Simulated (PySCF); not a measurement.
**One shape, several levels: C4H6NO− (SMILES CC1([O-])C=NC1)**

Aim: a comparison of 6 runs (HF/STO-3G, HF/6-31G**, HF/def2-SVP, B2PLYP/3-21G, B3LYP/6-31G*, PBE0/def2-SVP) of C4H6NO−. 

The calculation is run with PySCF 2.14.0.

### Step 1. Starting point

The species is C4H6NO− (12 atoms), meant as a singlet with charge -1. As SMILES, `CC1([O-])C=NC1`. The coordinates come from a GFN2-xTB relaxation.

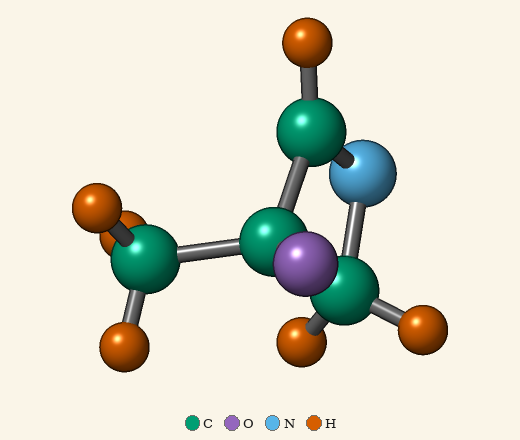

The structure, seen from a chosen angle (carbon teal, oxygen purple, nitrogen blue, hydrogen orange).

### Step 2. Energy and forces at HF/STO-3G (run 1)

start.xyz

```xyz
12
C4H6NO
C     -0.411960    -0.075350     1.355500
C      0.578950    -0.201180     0.137810
O      1.696970    -0.797140     0.386720
C      0.558870     1.138160    -0.627070
N     -0.172560     0.796090    -1.623510
C     -0.295580    -0.602160    -1.171340
H     -0.681000    -1.074560     1.694750
H     -1.314430     0.474930     1.085050
H      0.096220     0.442640     2.168230
H      1.038690     2.109700    -0.516030
H     -1.332690    -0.932990    -1.051390
H      0.238530    -1.278150    -1.838730
```

job.py

```python
from pyscf import gto, scf

mol = gto.M(
    atom='start.xyz',
    max_memory=1860,
    spin=0,
    basis='sto-3g',
    verbose=4,
    charge=-1,
)

hf = scf.RHF(mol)
hf.conv_tol = 1e-10
hf.kernel()
if not hf.converged:
    hf = hf.newton().run(hf.mo_coeff, hf.mo_occ)

etot = hf.e_tot
print('Final energy', etot)
grad = hf.nuc_grad_method().kernel()
hf.analyze()
```

Run with:

```bash
OMP_NUM_THREADS=1 python job.py
```

Standard output:

```text
PySCF version 2.14.0

[... 87 lines left out ...]
Nuclear Repulsion Energy =             228.622873922888175
[... 9 lines left out ...]
MO #4   energy= -10.8115682218071  occ= 2
[... 7 lines left out ...]
MO #12  energy= -0.459349240347424 occ= 2
[... 7 lines left out ...]
MO #20  energy= -0.123042450703288 occ= 2
[... 7 lines left out ...]
MO #28  energy= 0.86954436573343   occ= 0
[... 7 lines left out ...]
MO #36  energy= 1.30833786870894   occ= 0
[... 52 lines left out ...]
WARN: System has nonzero charge -1; the dipole moment is origin-dependent.
Location of origin: [0. 0. 0.]

Dipole moment(X, Y, Z, Debye): -4.12370,  1.31679,  1.18920
```

Run time: 5.1 s. Hardware: 1 thread of Intel Xeon at 2.70GHz, shared host; peak memory 0.12 GiB.

### Step 3. Energy and forces at HF/6-31G(d,p) (spherical functions) (run 2)

calc.py

```python
import pyscf.grad
from pyscf import gto, scf

mol = gto.M(
    atom=[
    ('C', (-0.411960, -0.075350, 1.355500)),
    ('C', (0.578950, -0.201180, 0.137810)),
    ('O', (1.696970, -0.797140, 0.386720)),
    ('C', (0.558870, 1.138160, -0.627070)),
    ('N', (-0.172560, 0.796090, -1.623510)),
    ('C', (-0.295580, -0.602160, -1.171340)),
    ('H', (-0.681000, -1.074560, 1.694750)),
    ('H', (-1.314430, 0.474930, 1.085050)),
    ('H', (0.096220, 0.442640, 2.168230)),
    ('H', (1.038690, 2.109700, -0.516030)),
    ('H', (-1.332690, -0.932990, -1.051390)),
    ('H', (0.238530, -1.278150, -1.838730)),
],
    max_memory=1860,
    basis='6-31g**',
    verbose=3,
    charge=-1,
)

mf = scf.RHF(mol)
mf.conv_tol = 1e-10
mf.kernel()
if not mf.converged:
    mf = mf.newton().run(mf.mo_coeff, mf.mo_occ)

e_final = mf.e_tot
print('E(%s) = %.9f' % ('HF', e_final))
grad = mf.Gradients().kernel()
mf.analyze()
```

Run with:

```bash
OMP_NUM_THREADS=1 python calc.py
```

Standard output:

```text
converged SCF energy = -284.178407462405
[... 28 lines left out ...]
MO #19  energy= -0.286422375779847 occ= 2
[... 18 lines left out ...]
MO #38  energy= 0.944402285515286  occ= 0
[... 18 lines left out ...]
MO #57  energy= 1.40929140839343   occ= 0
[... 18 lines left out ...]
MO #76  energy= 2.4466773017681    occ= 0
[... 18 lines left out ...]
MO #95  energy= 3.0543684601599    occ= 0
[... 18 lines left out ...]
MO #114 energy= 4.07536684496298   occ= 0
[... 14 lines left out ...]
WARN: System has nonzero charge -1; the dipole moment is origin-dependent.
Location of origin: [0. 0. 0.]

Dipole moment(X, Y, Z, Debye): -4.44203,  1.61273,  1.27873
```

It took 35 s on 1 thread of Intel Xeon at 2.70GHz, shared host; peak memory 0.28 GiB.

Runs 3 to 5 aren't shown in full; the table further down has their settings and results.

### Step 4. Energy and forces at PBE0/def2-SVP (run 6)

job.py

```python
# CC1([O-])C=NC1
from pyscf import gto, dft

mol = gto.Mole()
mol.atom = [
    ('C', (-0.411960, -0.075350, 1.355500)),
    ('C', (0.578950, -0.201180, 0.137810)),
    ('O', (1.696970, -0.797140, 0.386720)),
    ('C', (0.558870, 1.138160, -0.627070)),
    ('N', (-0.172560, 0.796090, -1.623510)),
    ('C', (-0.295580, -0.602160, -1.171340)),
    ('H', (-0.681000, -1.074560, 1.694750)),
    ('H', (-1.314430, 0.474930, 1.085050)),
    ('H', (0.096220, 0.442640, 2.168230)),
    ('H', (1.038690, 2.109700, -0.516030)),
    ('H', (-1.332690, -0.932990, -1.051390)),
    ('H', (0.238530, -1.278150, -1.838730)),
]
mol.basis = 'def2-svp'
mol.verbose = 3
mol.max_memory = 1860
mol.charge = -1
mol.build()

mf = dft.RKS(mol, xc='pbe0')
mf.conv_tol = 1e-10
mf.grids.level = 5
mf.kernel()
if not mf.converged:
    mf = mf.newton().run(mf.mo_coeff, mf.mo_occ)

e_final = mf.e_tot
print(f'total energy: {e_final:.8f} hartree')
grad = mf.nuc_grad_method().kernel()
mf.analyze()
```

Run with:

```bash
OMP_NUM_THREADS=1 python job.py
```

Standard output:

```text
converged SCF energy = -285.39953808092
[... 23 lines left out ...]
MO #14  energy= -0.265815188368649 occ= 2
[... 19 lines left out ...]
MO #34  energy= 0.48266246985201   occ= 0
[... 19 lines left out ...]
MO #54  energy= 0.946138973507076  occ= 0
[... 19 lines left out ...]
MO #74  energy= 1.8391891147565    occ= 0
[... 19 lines left out ...]
MO #94  energy= 2.58993678489283   occ= 0
[... 19 lines left out ...]
MO #114 energy= 3.84469707830769   occ= 0
[... 14 lines left out ...]
WARN: System has nonzero charge -1; the dipole moment is origin-dependent.
Location of origin: [0. 0. 0.]

Dipole moment(X, Y, Z, Debye): -3.89455,  1.23828,  1.10948
```

Run time: 1.7 min. Hardware: 1 thread of Intel Xeon at 2.70GHz, shared host; peak memory 1.2 GiB.

### Step 5. The series

```
run                               level      task  frozen core orbitals  energy (Eh)  HOMO energy (eV)  LUMO energy (eV)  HOMO–LUMO gap (eV)  wall time
  1                           HF/STO-3G  gradient                     –  -280.415922              2.29             14.24               11.95      5.1 s
  2    HF/6-31G** (spherical functions)  gradient                     –  -284.178407             -2.93              9.65               12.58       35 s
  3                         HF/def2-SVP  gradient                     –  -283.954240             -3.08              9.17               12.25       34 s
  4                        B2PLYP/3-21G    energy                     6  -283.922038              0.07              7.36                7.29       30 s
  5  B3LYP/6-31G* (Cartesian functions)  gradient                     –  -285.933128              1.09              5.29                4.20       83 s
  6                       PBE0/def2-SVP  gradient                     –  -285.399538              0.56              5.19                4.63    1.7 min
```

### Step 6. What came out

| quantity | value |
| --- | --- |
| run 6: total energy | -285.39954 Eh |
| run 6: HOMO energy | 0.56 eV |
| run 6: LUMO energy | 5.19 eV |
| run 6: HOMO–LUMO gap (to an unbound level, set by the basis) | 4.63 eV |
| run 6: largest force on an atom | 1.045 eV/Å |

**Reading.** The HOMO–LUMO gap runs from 4.20 eV (B3LYP/6-31G*) to 12.58 eV (HF/6-31G**). The two ends differ in method and basis. The empty levels of an anion lie above zero and hang on the basis. Totals of different functionals can't be ranked against each other. In runs 1, 4, 5, 6 the HOMO lies above zero, so the outermost electron may be held by the basis alone. In run 1 the basis is minimal, so the values are rough. All runs together took 4.8 min, the longest 1.7 min.
